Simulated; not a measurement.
# K on Fe(110): change of the work function, part 2 of 4

How does one ordered layer of K (longbridge site) change the work function of Fe(110), and what dipole does each adsorbate carry?

Plane-wave DFT, PBE, built-in PAW (the session's first sound run).

So far: Set-up; The clean slab.

### Step 2. The clean slab (continued)

Site moment by atom:

```csv
atom,site moment (μB)
Fe1,2.66
Fe2,2.40
Fe3,2.36
Fe4,2.61
```

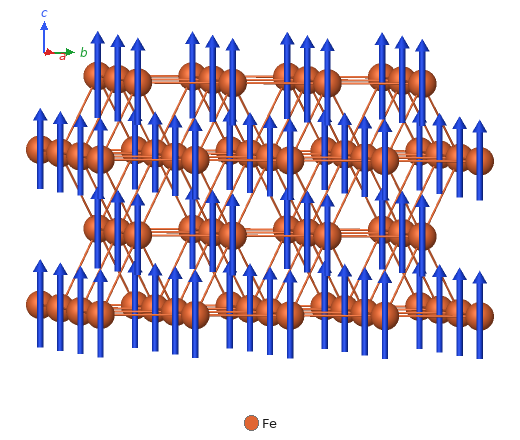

Site moment as arrows, the longest 2.66 μB. Up and down stand for the sign. Arrows give size and sign along the axis of quantisation, drawn up and down the page. 3×4×1 cells are drawn. Some periodic images of atoms are drawn too.

The relaxation took 3 steps and lowered the energy by 0.0098 eV; the largest force on the free atoms ends at 0.0064 eV/Å.

The work function of the upper face is 4.73 eV.

### Step 3. Adsorbate added

System of this step: KFe16 (K/Fe(110)). The cell holds 17 atoms: 16 Fe and 1 K. Cell: a = 4.971 Å, b = 4.971 Å, c = 27.214 Å, α = 90.0°, β = 90.0°, γ = 70.5°. Vacuum lies along c.

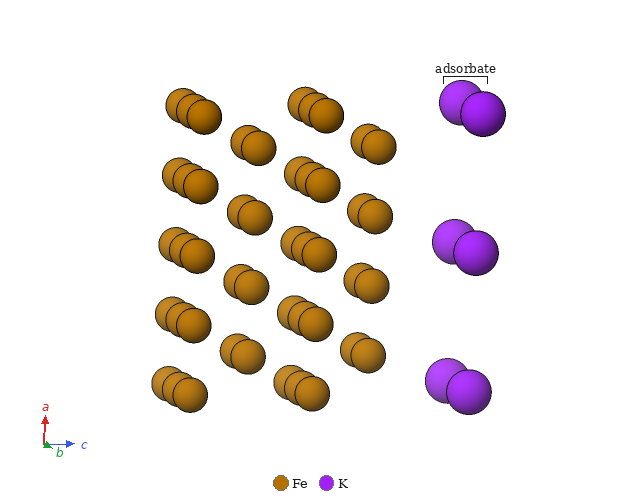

The cell of this step (iron orange, potassium purple). 2×1×1 cells are drawn. Some periodic images of atoms are drawn too.

The clean slab as it ended is repeated in the plane and the adsorbate is set on one face; the cell's size fixes the coverage, and the k-mesh shrinks with it to keep the sampling density about even. Adsorbate and upper layers relax, since the dipole depends on the height.

Input file input.yaml:

```yaml
crystal:
  lattice:
    - [4.058792924, -2.87, 0.0]
    - [4.058792924, 2.87, 0.0]
    - [0.0, 0.0, 27.213597008]
  atoms:
    - { symbol: Fe, position: [0.0, 0.0, 0.3307170308], spin: 2.66 }
    - { symbol: Fe, position: [0.25, 0.25, 0.4052899166], spin: 2.4 }
    - { symbol: Fe, position: [0.0, 0.0, 0.4789971749], spin: 2.36 }
    - { symbol: Fe, position: [0.25, 0.25, 0.5512729726], spin: 2.61 }
    - { symbol: Fe, position: [0.0, 0.5, 0.3307170308], spin: 2.66 }
    - { symbol: Fe, position: [0.25, 0.75, 0.4052899166], spin: 2.4 }
    - { symbol: Fe, position: [0.0, 0.5, 0.4789971749], spin: 2.36 }
    - { symbol: Fe, position: [0.25, 0.75, 0.5512729726], spin: 2.61 }
    - { symbol: Fe, position: [0.5, 0.0, 0.3307170308], spin: 2.66 }
    - { symbol: Fe, position: [0.75, 0.25, 0.4052899166], spin: 2.4 }
    - { symbol: Fe, position: [0.5, 0.0, 0.4789971749], spin: 2.36 }
    - { symbol: Fe, position: [0.75, 0.25, 0.5512729726], spin: 2.61 }
    - { symbol: Fe, position: [0.5, 0.5, 0.3307170308], spin: 2.66 }
    - { symbol: Fe, position: [0.75, 0.75, 0.4052899166], spin: 2.4 }
    - { symbol: Fe, position: [0.5, 0.5, 0.4789971749], spin: 2.36 }
    - { symbol: Fe, position: [0.75, 0.75, 0.5512729726], spin: 2.61 }
    - { symbol: K, position: [0.0, 0.0, 0.6692829692] }
magnetization:
  spin_polarized: true
kpoints:
  mp_grid: { grid: [7, 7, 1] }
hamiltonian:
  xc: pbe
scf:
  occupations: { method: fermi_dirac, width: 0.1 }
  convergence: { dr2_threshold: 1.0e-08 }
efield:
  axis: 3
  dipole_correction: true
  ramp_position: 0.97
  ramp_width: 0.06
relax:
  f_tol: 0.02
  max_steps: 60
  constraints: [{ sites: [0, 1, 4, 5, 8, 9, 12, 13] }]
output:
  bader: true
  dos: { projected: true, e_range: [-8, 4] }
  write_potential: true
  write_density: true
  volumetric_format: npy
  elf: true
```

Started as:

```sh
$ dft run input.yaml --threads 4 --pin off --max-ram 12288MiB --backend cpu --events-out ev --progress --plain --runs-dir out
```

Numbers of over 12 decimals in the logs are rounded to 6 here.

Log:

```text
[...]
Crystal: 17 atoms, lattice volume = 634.008 Å³
Basis set: ecut = 420 eV, 12451 PW (Γ), exchange–correlation on 72×72×384 points (8 copies of the dense FFT grid, shifted against one another)
Bands: 184, of which v1, the nominal top of the filled ones, is band 133 counted from 1 (132 counted from 0)
Symmetry: 4 space group operations
k-points: 16 of 49
[...]
Starting moments: Σ|m| = 40.12 μB on 16 of 17 sites
[...]
SCF iter   1: F=—  HF=-73218.210472 eV  |F-HF|=—  |Δ(HF+E_count)|=         —  Δρ=3.79e-2 (↑1.36e-2 ↓3.79e-2)  dr2=4.56e1  dr2_m=1.74e0  M=38.592 μB ∫|m|=39.017 μB  β_m=1.00  ethr=3.10e-3  p=0.000 e·Å  D=5.32e-6 V/Å  ΔV_dip=-0.00 eV  dr2_dipole=1.48e0  V_vac-E_F(+/−)=7.48/7.48 eV  ⟨swp⟩=9.8  Hψ=30278  notcnv=0  defer=333
[...]
SCF iter  22: F=-73219.452167 eV  HF=-73219.452167 eV  |F-HF|=6.74e-9  |Δ(HF+E_count)|=   3.54e-9  Δρ=2.75e-7 (↑2.18e-7 ↓2.75e-7)  dr2=6.03e-9  dr2_m=1.21e-10  M=39.959 μB ∫|m|=41.794 μB  ethr=3.77e-12  p=0.334 e·Å  D=9.54e-2 V/Å  ΔV_dip=-2.60 eV  dr2_dipole=1.94e-9  V_vac-E_F(+/−)=2.14/4.74 eV  ⟨swp⟩=16.2  Hψ=44292  notcnv=0
SCF 1 converged in 22 iterations: F = -73219.452167 eV  dr2 = 6.03e-9
[...]
relax step   1: F+E_penalty+E_count = -73219.45216728 eV  Δ(F+E_penalty+E_count) = +0.000e0 eV  max|allowed force component| = 3.672e-1 eV/Å  Δτ_max = 0.0000 Å  (22 SCF iters, accepted)
[...]
SCF iter  13: F=-73219.476084 eV  HF=-73219.476084 eV  |F-HF|=1.69e-9  |Δ(HF+E_count)|=   1.98e-9  Δρ=3.59e-7 (↑2.51e-7 ↓3.59e-7)  dr2=2.52e-9  dr2_m=1.30e-10  M=39.977 μB ∫|m|=41.821 μB  ethr=1.00e-12  p=0.340 e·Å  D=9.69e-2 V/Å  ΔV_dip=-2.64 eV  dr2_dipole=6.64e-13  V_vac-E_F(+/−)=2.10/4.74 eV  ⟨swp⟩=10.7  Hψ=36350  notcnv=0
SCF 2 converged in 13 iterations: F = -73219.476084 eV  dr2 = 2.52e-9
[...]
relax step   2: F+E_penalty+E_count = -73219.47608350 eV  Δ(F+E_penalty+E_count) = -2.392e-2 eV  max|allowed force component| = 3.115e-1 eV/Å  Δτ_max = 0.0561 Å  (13 SCF iters, accepted)
SCF iter   1: F=—  HF=-73219.521194 eV  |F-HF|=—  |Δ(HF+E_count)|=         —  Δρ=1.89e-3 (↑1.10e-3 ↓1.89e-3)  dr2=1.06e-1  dr2_m=9.34e-3  M=39.922 μB ∫|m|=41.805 μB  β_m=1.00  ethr=3.78e-4  p=0.340 e·Å  D=9.69e-2 V/Å  ΔV_dip=-2.64 eV  dr2_dipole=2.48e-3  V_vac-E_F(+/−)=2.11/4.75 eV  ⟨swp⟩=5.8  Hψ=15335  notcnv=0  defer=522
[...]
SCF iter  14: F=-73219.517467 eV  HF=-73219.517467 eV  |F-HF|=3.09e-9  |Δ(HF+E_count)|=   1.60e-9  Δρ=2.36e-7 (↑2.10e-7 ↓2.36e-7)  dr2=2.83e-9  dr2_m=6.11e-11  M=39.977 μB ∫|m|=41.852 μB  ethr=3.69e-12  p=0.362 e·Å  D=1.03e-1 V/Å  ΔV_dip=-2.81 eV  dr2_dipole=8.37e-10  V_vac-E_F(+/−)=1.92/4.74 eV  ⟨swp⟩=12.0  Hψ=36777  notcnv=0
SCF 3 converged in 14 iterations: F = -73219.517467 eV  dr2 = 2.83e-9
relax step   3: F+E_penalty+E_count = -73219.51746746 eV  Δ(F+E_penalty+E_count) = -4.138e-2 eV  max|allowed force component| = 3.147e-2 eV/Å  Δτ_max = 0.1949 Å  (14 SCF iters, accepted)
SCF iter   1: F=—  HF=-73219.517074 eV  |F-HF|=—  |Δ(HF+E_count)|=         —  Δρ=4.67e-4 (↑3.85e-4 ↓4.67e-4)  dr2=2.44e-3  dr2_m=8.55e-4  M=39.918 μB ∫|m|=41.794 μB  β_m=1.00  ethr=1.31e-5  p=0.362 e·Å  D=1.03e-1 V/Å  ΔV_dip=-2.81 eV  dr2_dipole=1.16e-3  V_vac-E_F(+/−)=1.92/4.74 eV  ⟨swp⟩=3.0  Hψ=11780  notcnv=0  defer=562
[...]
SCF iter  12: F=-73219.518102 eV  HF=-73219.518102 eV  |F-HF|=5.14e-9  |Δ(HF+E_count)|=   3.06e-9  Δρ=4.05e-7 (↑2.28e-7 ↓4.05e-7)  dr2=4.45e-9  dr2_m=2.70e-10  M=39.911 μB ∫|m|=41.784 μB  ethr=1.17e-12  p=0.365 e·Å  D=1.04e-1 V/Å  ΔV_dip=-2.84 eV  dr2_dipole=1.27e-9  V_vac-E_F(+/−)=1.90/4.74 eV  ⟨swp⟩=11.4  Hψ=36924  notcnv=0
SCF 4 converged in 12 iterations: F = -73219.518102 eV  dr2 = 4.45e-9
relax step   4: F+E_penalty+E_count = -73219.51810248 eV  Δ(F+E_penalty+E_count) = -6.350e-4 eV  max|allowed force component| = 1.047e-2 eV/Å  Δτ_max = 0.0323 Å  (12 SCF iters, accepted)
NSCF: frozen V_eff on 16 k-points
[...]
SCF converged after 12 iterations
Magnetization: 39.9114 μB (152.4557 up, 112.5443 down)
Absolute magnetization: 41.7851 μB (∫|ρ↑−ρ↓|, with the PAW one-centre terms)
[...]
Per-site moments (μB) at R_I (Å): [(2.656327, 1.025266), (2.412056, 1.020982), (2.349848, 1.004399), (2.615430, 1.014503), (2.657828, 1.025266), (2.400702, 1.016589), (2.397963, 1.014503), (2.560874, 1.002113), (2.657828, 1.025266), (2.400702, 1.016589), (2.397963, 1.014503), (2.560874, 1.002113), (2.656864, 1.025266), (2.412056, 1.020982), (2.352133, 1.002113), (2.615430, 1.014503), (-0.011302, 1.347706)]
Free energy (F): -73219.518102 eV
[...]
Internal energy: -73218.903043 eV  (E = F + TS)
E sigma→0 (E₀):  -73219.210573 eV
Entropy (-TS):   -0.615060 eV (-36.180 meV/atom)
Fermi energy:    3.568803 eV
Dipole field:    D = 0.104216 V/Å  (p = 0.365146 e·Å, saw-weighted, corrected)
Work function:   Φ+ = 1.9007 eV   Φ− = 4.7369 eV
[...]
--- Forces (eV/Å), atoms counted from 1 ---
  atom   1  Fe     0.00000000     0.00000000     0.27883578
  atom   2  Fe    -0.00113146     0.00000000    -0.26161986
  atom   3  Fe     0.00000000     0.00000000     0.00291954
  atom   4  Fe     0.00179720     0.00000000    -0.00129574
  atom   5  Fe     0.00000000     0.00000000     0.27597127
  atom   6  Fe     0.00000000     0.00595811    -0.29139435
  atom   7  Fe    -0.00000000     0.00000000     0.00106736
  atom   8  Fe     0.00000000    -0.00392105    -0.00905387
  atom   9  Fe     0.00000000     0.00000000     0.27597127
  atom  10  Fe     0.00000000    -0.00595811    -0.29139435
  atom  11  Fe    -0.00000000     0.00000000     0.00106736
  atom  12  Fe     0.00000000     0.00392105    -0.00905387
  atom  13  Fe     0.00000000     0.00000000     0.27698627
  atom  14  Fe     0.00113146     0.00000000    -0.26161986
  atom  15  Fe     0.00000000     0.00000000     0.00341694
  atom  16  Fe    -0.00179720     0.00000000    -0.00129574
  atom  17  K      0.00000000     0.00000000     0.01046986
  max |Σ_I F_I| component: 2.20e-5 eV/Å
--- Band table (eV; the first three rows and the last of 32) ---
  k-point 0 ↑: bands = [... 129 lower, 2.4823, 2.4878, 2.4882, 2.4919, 2.5111, 2.5657, 2.5957, 2.7912, ... 47 higher]
  k-point 1 ↑: bands = [... 129 lower, 2.4730, 2.4784, 2.4917, 2.4951, 2.5091, 2.5427, 2.6007, 2.6171, ... 47 higher]
  k-point 2 ↑: bands = [... 129 lower, 2.4245, 2.4454, 2.4532, 2.4664, 2.5129, 2.5285, 2.5381, 2.5580, ... 47 higher]
  k-point 15 ↓: bands = [... 129 lower, 4.6417, 4.6773, 4.7908, 4.7932, 4.8152, 4.8396, 4.9269, 5.0062, ... 47 higher]
--- Relaxed structure (4 steps of the walk, 4 accepted, 0 SCFs on fresh bases) ---
  F+E_penalty+E_count = -73219.51810248 eV   max|allowed force component| = 1.047e-2 eV/Å
  atoms:
    - { symbol: Fe, position: [0.0, 0.0, 0.3307170308] }
    - { symbol: Fe, position: [0.25, 0.25, 0.405290] }
    - { symbol: Fe, position: [0.0, 0.0, 0.479078] }
    - { symbol: Fe, position: [0.249910, 0.249910, 0.552790] }
    - { symbol: Fe, position: [0.0, 0.5, 0.3307170308] }
    - { symbol: Fe, position: [0.25, 0.75, 0.405290] }
    - { symbol: Fe, position: [0.0, 0.5, 0.479395] }
    - { symbol: Fe, position: [0.251349, 0.748651, 0.551154] }
    - { symbol: Fe, position: [0.5, 0.0, 0.3307170308] }
    - { symbol: Fe, position: [0.75, 0.25, 0.405290] }
    - { symbol: Fe, position: [0.5, 0.0, 0.479395] }
    - { symbol: Fe, position: [0.748651, 0.251349, 0.551154] }
    - { symbol: Fe, position: [0.5, 0.5, 0.3307170308] }
    - { symbol: Fe, position: [0.75, 0.75, 0.405290] }
    - { symbol: Fe, position: [0.5, 0.5, 0.478914] }
    - { symbol: Fe, position: [0.750090, 0.750090, 0.552790] }
    - { symbol: K, position: [0.0, 0.0, 0.658870] }
--- Bader charges: 17 sites ---
  site symbol  charge [e]  shift [e]    m [muB]
     0     Fe     -0.0179     0.0001     2.6969
     1     Fe      0.0187     0.0001     2.3615
     2     Fe      0.0090     0.0000     2.3049
     3     Fe     -0.1585     0.0001     2.6198
     4     Fe     -0.0175     0.0001     2.6990
     5     Fe      0.0165     0.0001     2.3511
     6     Fe      0.0203     0.0000     2.3516
     7     Fe     -0.1594     0.0000     2.5692
     8     Fe     -0.0176     0.0001     2.6990
     9     Fe      0.0165     0.0001     2.3511
    10     Fe      0.0202     0.0000     2.3516
    11     Fe     -0.1594     0.0000     2.5692
    12     Fe     -0.0179     0.0001     2.6977
    13     Fe      0.0187     0.0001     2.3615
    14     Fe      0.0069     0.0000     2.3079
    15     Fe     -0.1585     0.0001     2.6198
    16      K      0.5799     0.0000    -0.0003
  estimated error of the sums over rays = 5.5e-4 e
```

Elapsed: 13 min, on 4 threads of Arm Neoverse V2, shared host; peak memory 4.7 GiB; 51 min of CPU time.

The steps of the relaxation:

```csv
step,energy less that of the first step (eV),largest force component (eV/Å)
1,0.0000,0.3672
2,-0.0239,0.3115
3,-0.0653,0.0315
4,-0.0659,0.0105
```

The run keeps the 4 symmetry operations that it works with, so distortions that break them were not tested.

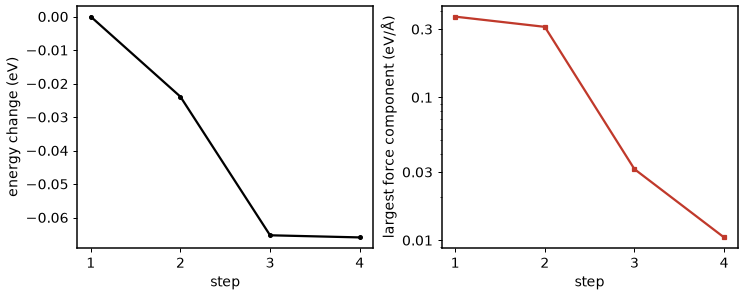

Energy and largest force along the relaxation.

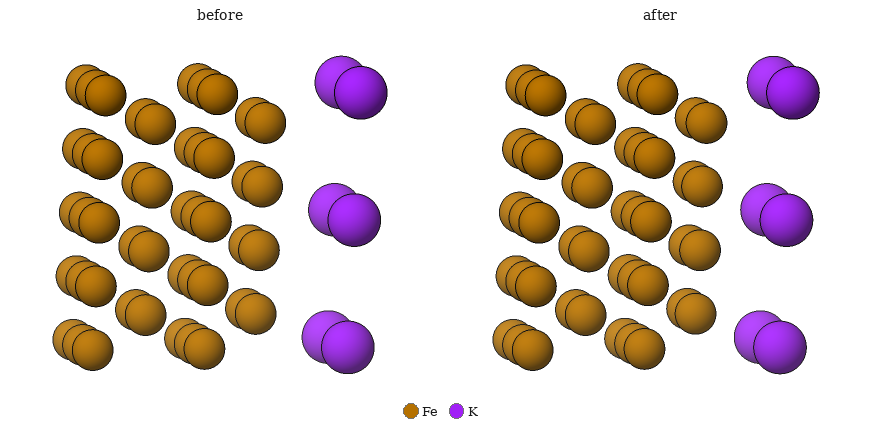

Before and after, at one scale.

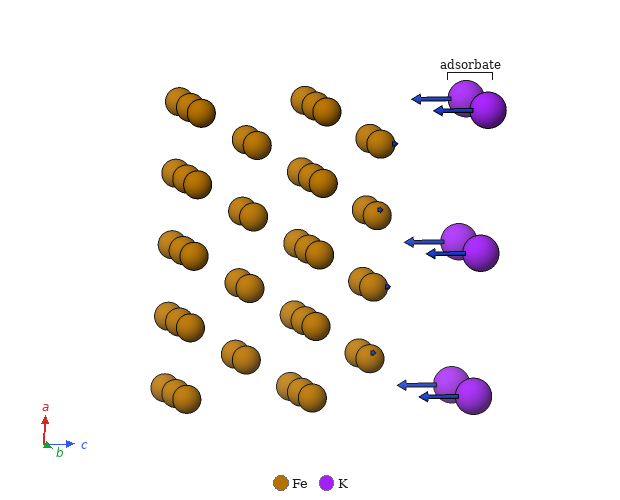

Displacements in the relaxation, exaggerated; the longest in the cell stands for 0.28 Å. 2×1×1 cells are drawn. Some periodic images of atoms are drawn too.

The atoms that moved most (Å):

```csv
atom,dx,dy,dz,length
K17,0.000,0.000,-0.283,0.283
Fe16,0.001,0.000,0.041,0.041
Fe4,-0.001,0.000,0.041,0.041
Fe11,0.000,0.000,0.011,0.011
Fe7,0.000,0.000,0.011,0.011
Fe8,0.000,-0.008,-0.003,0.008
Fe12,0.000,0.008,-0.003,0.008
```

Final coordinates:

```cif
data_structure
_symmetry_space_group_name_H-M 'P 1'
_symmetry_Int_Tables_number 1
_cell_length_a 4.9710
_cell_length_b 4.9710
_cell_length_c 27.2136
_cell_angle_alpha 90.000
_cell_angle_beta 90.000
_cell_angle_gamma 70.529
_cell_volume 634.01
loop_
_atom_site_label
_atom_site_type_symbol
_atom_site_fract_x
_atom_site_fract_y
_atom_site_fract_z
_atom_site_occupancy
Fe1 Fe 0.00000 0.00000 0.33072 1
Fe2 Fe 0.25000 0.25000 0.40529 1
Fe3 Fe 0.00000 0.00000 0.47908 1
Fe4 Fe 0.24991 0.24991 0.55279 1
Fe5 Fe 0.00000 0.50000 0.33072 1
Fe6 Fe 0.25000 0.75000 0.40529 1
Fe7 Fe 0.00000 0.50000 0.47939 1
Fe8 Fe 0.25135 0.74865 0.55115 1
Fe9 Fe 0.50000 0.00000 0.33072 1
Fe10 Fe 0.75000 0.25000 0.40529 1
Fe11 Fe 0.50000 0.00000 0.47939 1
Fe12 Fe 0.74865 0.25135 0.55115 1
Fe13 Fe 0.50000 0.50000 0.33072 1
Fe14 Fe 0.75000 0.75000 0.40529 1
Fe15 Fe 0.50000 0.50000 0.47891 1
Fe16 Fe 0.75009 0.75009 0.55279 1
K17 K 0.00000 0.00000 0.65887 1
```

Numbers from this step:

```yaml
energy_at_zero_smearing: -73219.2106 eV
total_moment: 39.91 μB
work_function_upper_face: 1.901 eV
work_function_lower_face: 4.737 eV
dipole_along_the_normal: 0.3651 e·Å
step_between_the_vacuum_levels: -2.836 eV
```

Running mean over 2.029 Å of the planar mean; the ramp of the sawtooth is left out. The electron's electrostatic potential energy less the Fermi level by z:

```csv
z (Å),electron's electrostatic potential energy less the Fermi level (eV)
4,4.74
6,4.67
8,-3.19
10,-9.47
12,-9.63
14,-9.97
16,-3.83
18,-1.34
20,1.35
22,1.85
24,1.90
```

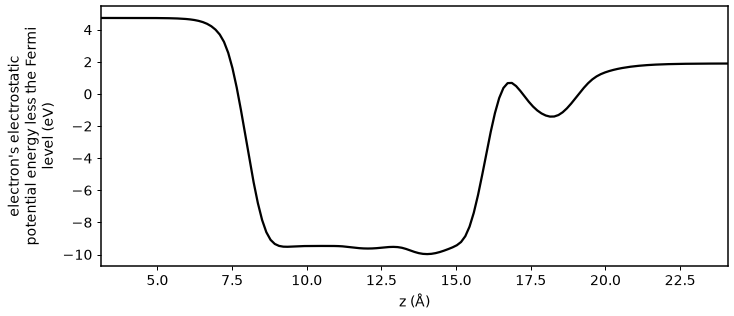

Electron's electrostatic potential energy less the Fermi level, plotted against z.

The density of states has structure finer than the step of the table below, so its rows give means over 0.5 eV, whole bins alone (the curve runs from -8 to 1.98 eV). Peaks (eV: height): total -3.28: 42.1, -3.22: 40.0, -1.41: 59.4, -1.17: 74.1, -1.08: 72.6, -0.99: 61.2, 1.95: 44.4; up -3.28: 36.2, -3.22: 34.4, -1.41: 32.8, -1.17: 45.3, -1.08: 43.4, -0.99: 40.9, -0.93: 38.7; down -1.41: 26.6, -1.08: 29.2, -0.75: 25.9, -0.57: 21.1, 1.41: 28.2, 1.80: 28.9, 1.95: 41.8.

Density of states against energy, zero at the Fermi level; means over each step; values in states/eV a cell:

```csv
energy (eV),total,up,down
-7.5,0.890,0.464,0.426
-7.0,0.971,0.501,0.470
-6.5,1.76,1.03,0.732
-6.0,2.16,1.23,0.928
-5.5,2.58,1.23,1.35
-5.0,4.13,3.19,0.941
-4.5,10.1,8.12,1.97
-4.0,15.8,13.7,2.09
-3.5,15.5,11.8,3.64
-3.0,26.7,21.5,5.21
-2.5,29.1,20.9,8.20
-2.0,19.3,12.1,7.20
-1.5,36.6,23.3,13.2
-1.0,52.5,31.9,20.6
-0.5,30.3,13.0,17.3
0.0,18.6,8.28,10.4
0.5,12.5,3.33,9.14
1.0,17.0,3.22,13.7
1.5,27.8,3.44,24.3
```

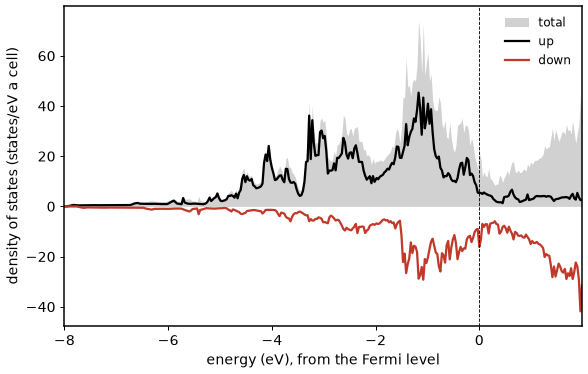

Density of states, plotted against energy. Down spins are drawn negative.

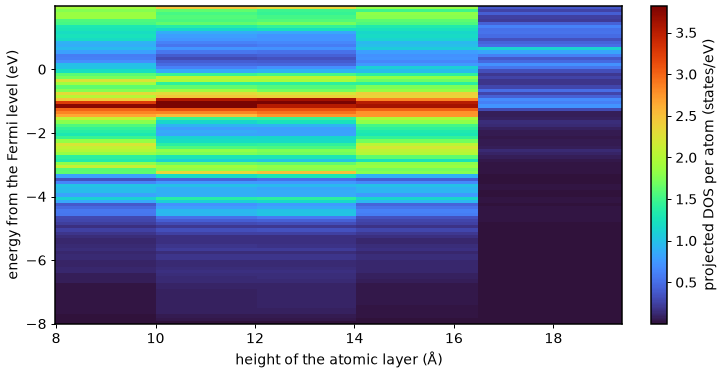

Projected DOS per atom over height of the atomic layer and energy from the Fermi level. Layers: Fe4 Fe4 Fe4 Fe4 K from below.

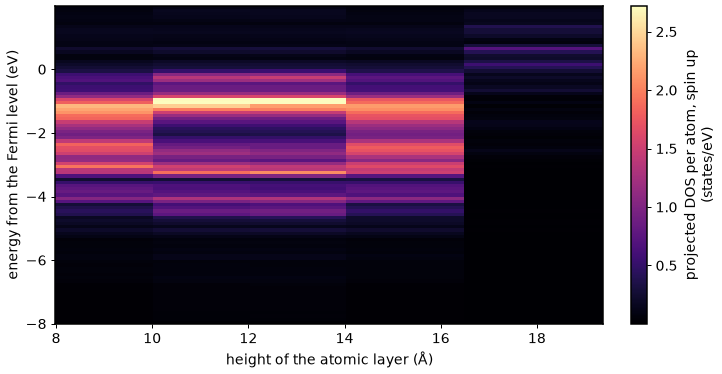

Projected DOS per atom, spin up over height of the atomic layer and energy from the Fermi level. Layers: Fe4 Fe4 Fe4 Fe4 K from below.

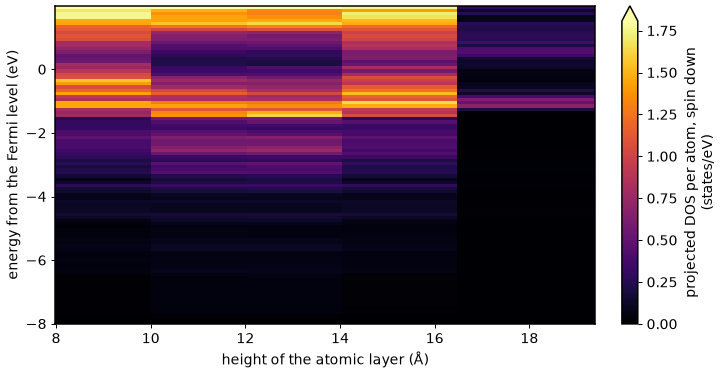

Projected DOS per atom, spin down over height of the atomic layer and energy from the Fermi level. Layers: Fe4 Fe4 Fe4 Fe4 K from below.

[end of part 2 of 4]

[Logs are printed without paths, hosts, clocks, repeated set-up lines and the standing remarks that a program may print on its own settings, such as how far it seeks lower states.]

[Hosts, paths, dates, database ids (printed as entryN), source tags and the programs' standing remarks are cut or masked in the printed files.]

[Maps of the electrostatic potential energy from the program leave out the sawtooth potential of an applied field or a dipole correction, so their vacuum need not be flat; planar profiles and work functions include it.]
